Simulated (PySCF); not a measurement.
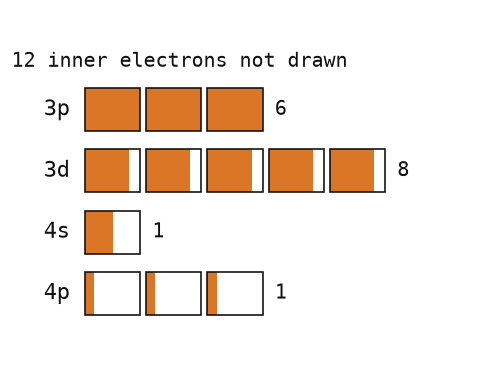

The outer shells of the nominal configuration: a box for each of the 2l + 1 orbitals, shaded by the share of the shell that is filled, with the electron count at the right.

## Atomic calculation, with input and output: Ni

Ni, configuration 1s2 2s2 2p6 3s2 3p6 3d8 4s1 4p1, multiplicity 5. Computed at this level: unrestricted wB97M-V, ANO-RCC-VTZP, spin-free X2C-1e, Gaussian nucleus (PySCF).

The input:
```python
from pyscf import gto, scf, dft, mp, cc
import basis_set_exchange as bse
mol = gto.M(atom="Ni 0 0 0", charge=0, spin=4, symmetry="D2h",
            basis=gto.basis.parse(bse.get_basis("ANO-RCC-VTZP", elements=["Ni"], fmt="nwchem")),
            nucmod="G")
mf = dft.UKS(mol, xc="WB97M_V").sfx2c1e()
mf.irrep_nelec = {'Ag': (6, 3), 'B1g': (1, 1), 'B2g': (1, 1), 'B3g': (1, 1), 'B1u': (2, 2), 'B2u': (3, 2), 'B3u': (2, 2)}
mf.kernel()
```

The script is an equivalent of what the driver set up; the driver started from orbitals of its own, so the log can be shorter than this script's would be, and it computed the properties (radii, ⟨L²⟩, response) afterwards. It held the occupations shell by shell, which the script's counts by irreducible representation don't always enforce.

Hardware: 1 CPU thread, shared host.

Log (extracts):
```
damping factor = 0
level_shift factor = 0
DIIS = <class 'pyscf.scf.diis.CDIIS'>
diis_start_cycle = 1
diis_space = 10
diis_damp = 0
SCF conv_tol = 1e-09
SCF conv_tol_grad = None
number electrons alpha = 16  beta = 12
XC functionals = WB97M_V
    N. Mardirossian and M. Head-Gordon.,  J. Chem. Phys. 144, 214110 (2016)
NLC functional = WB97M_V
cycle= 1 E= -1520.30329075326  delta_E= -0.0132  |g|= 0.112  |ddm|= 0.143
cycle= 2 E= -1520.30212777754  delta_E= 0.00116  |g|= 0.153  |ddm|= 0.0726
cycle= 3 E= -1520.30533364362  delta_E= -0.00321  |g|= 0.00397  |ddm|= 0.0386
cycle= 4 E= -1520.30534902075  delta_E= -1.54e-05  |g|= 0.00169  |ddm|= 0.00715
cycle= 5 E= -1520.30535000451  delta_E= -9.84e-07  |g|= 0.000112  |ddm|= 0.0018
cycle= 6 E= -1520.30535002491  delta_E= -2.04e-08  |g|= 1.74e-05  |ddm|= 0.000313
cycle= 7 E= -1520.30535002556  delta_E= -6.52e-10  |g|= 2.35e-06  |ddm|= 6.14e-05
converged SCF energy = -1520.30535002556  <S^2> = 6.0006102  2S+1 = 5.0002441
```

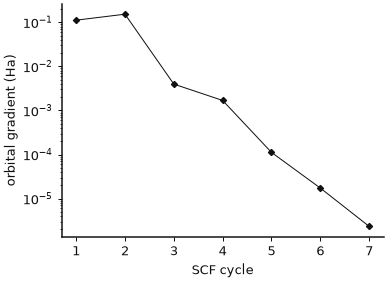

Convergence: orbital gradient against the SCF cycle. The residual falls almost steadily, with no more than small rises or pauses. It goes from 0.11 to 2.4×10⁻⁶ in 7 steps.

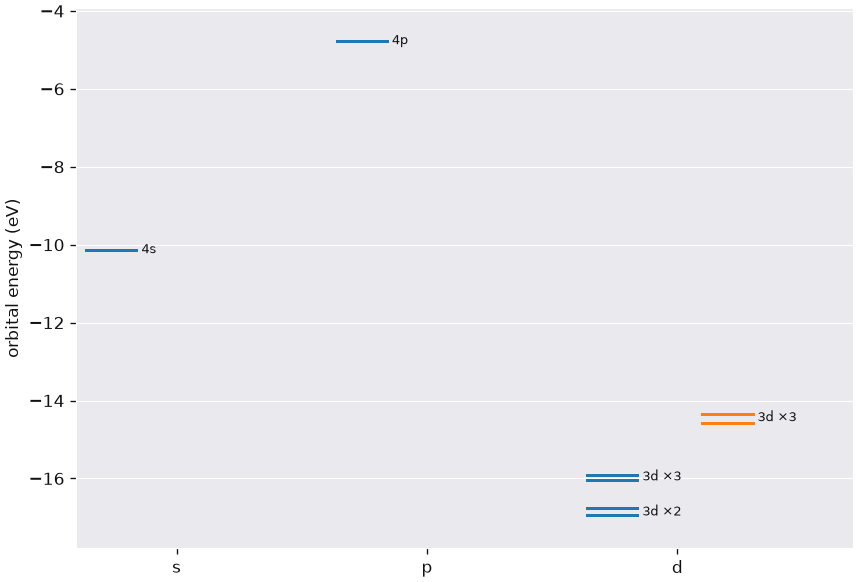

Orbital energies of the mean field, from the top down to −16.9 eV, by angular momentum, α spin at the left of each column and β at the right; ×n counts the orbitals under one label. The highest filled orbital is 4p α at −4.77 eV, the lowest empty one s β at −2.26 eV.

Key numbers:

- outcome: converged
- total energy: −1520.3054 hartree
- ⟨S²⟩: 6.001
- ⟨L²⟩: 14.01
- SCF iterations: 7
- CPU time: 8.5 s (integrals apart)

Notes:

This is not the ground configuration of the species. ⟨L²⟩ departs from that of the intended term, so the determinant mixes terms.
